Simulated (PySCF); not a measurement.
# C5H15NSn: what the fields show

Input file:

```
{"job": {"kind": "uv", "xc": "B3LYP", "basis": "def2-SVPD", "ip": false, "nstates": 10}, "charge": 0, "multiplicity": 1}
Sn     0.157178     0.926876    -0.056626
C      0.116772     0.819735     2.102367
H     -0.914629     0.678904     2.456708
H      0.515719     1.747376     2.539259
H      0.727640    -0.024797     2.453046
C      2.174326     0.736877    -0.773749
H      2.170605     0.681793    -1.871602
H      2.641991    -0.175180    -0.375517
H      2.777375     1.601825    -0.461818
C     -0.797240     2.726853    -0.740646
H     -0.879831     2.709345    -1.836517
H     -0.209466     3.606759    -0.441397
H     -1.805044     2.818679    -0.310383
N     -0.868957    -0.596657    -0.971304
C     -0.446548    -1.974126    -0.863235
C     -0.782476    -2.675379     0.449086
H     -1.880665    -0.510613    -0.909214
H     -0.880884    -2.558773    -1.697907
H      0.645719    -2.017653    -1.026153
H     -0.310648    -2.166819     1.305493
H     -0.444117    -3.724635     0.447937
H     -1.870861    -2.675459     0.625164
```

Launched as:

```sh
OMP_NUM_THREADS=1 python probes_run.py task.json out
```

Geometry: PBE0-D3(BJ)/def2-SVP; core potentials replace the inner electrons of Sn.

Theory: B3LYP/def2-SVPD, SCF density, gas phase, scalar-relativistic core potentials on the heavy atoms (PySCF).

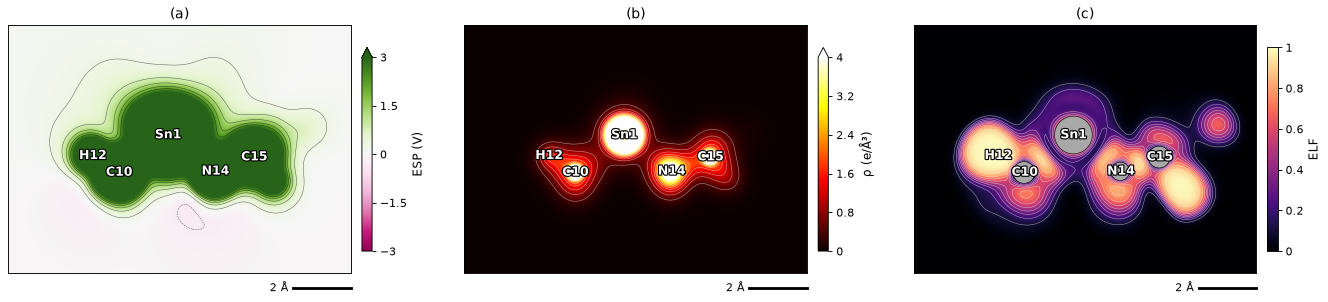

Figure 1. (a) molecular electrostatic potential; (b) electron density; (c) electron localisation function on the plane of atoms C10, Sn1 and N14. Grey discs cover the atomic cores in the ELF map.

**What does the map show?**

- Atoms in the plane: Sn, C, H and N.
- C–N (1.44 Å): ρ at the midpoint is about 1.9 e/Å³; the ELF peaks at about 0.95 between the atoms, as expected for a covalent bond.
- Sn–N (2.05 Å): the density is about 0.71 e/Å³ at the midpoint; the ELF peaks at about 0.85 in the valence shell of N, 0.6 Å from its nucleus, and drops to about 0.15 between the two atoms.
- C–Sn (2.15 Å): ρ is about 0.69 e/Å³ halfway; the ELF peaks at about 0.90 in the valence shell of C, 0.7 Å from its nucleus, and drops to about 0.15 between the two atoms.
- C–H (1.10 Å): the density is about 1.9 e/Å³ at the midpoint; the ELF climbs to about 1 towards the hydrogen, as it does in any bond to H: an ordinary covalent bond to hydrogen.
- In this plane, outside the dense part of the molecule, the potential is most negative (−0.3 V) near H17, which lies off the plane.

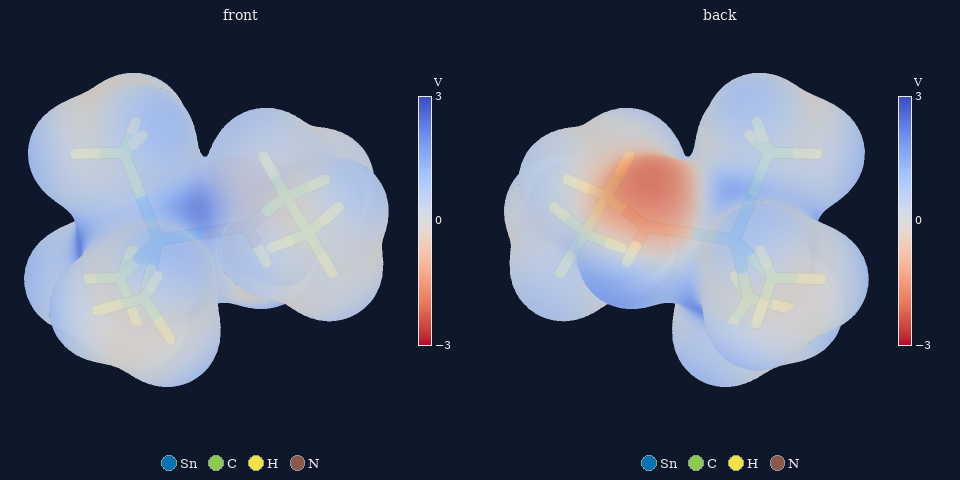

Figure 2. The electrostatic potential painted on the density surface at 0.004 e/bohr³, seen from the front and from behind; the colour scale runs from red (negative) to blue (positive).

**Where is the surface potential most negative and most positive?**

The most negative region (about −1.8 V) lies over N14, the most positive (about +2.0 V) over Sn1. N14 is a likely acceptor of a hydrogen bond.

**How polar is the molecule by this calculation?**

Its dipole moment is 0.77 D.

The TDDFT B3LYP/def2-SVPD run behind this (22 atoms in its input) took 4.2 min (wall time) on one thread of Intel Xeon at 2.5 GHz, with a peak memory of 1.3 GiB. The host was shared with other jobs, which can slow a run.
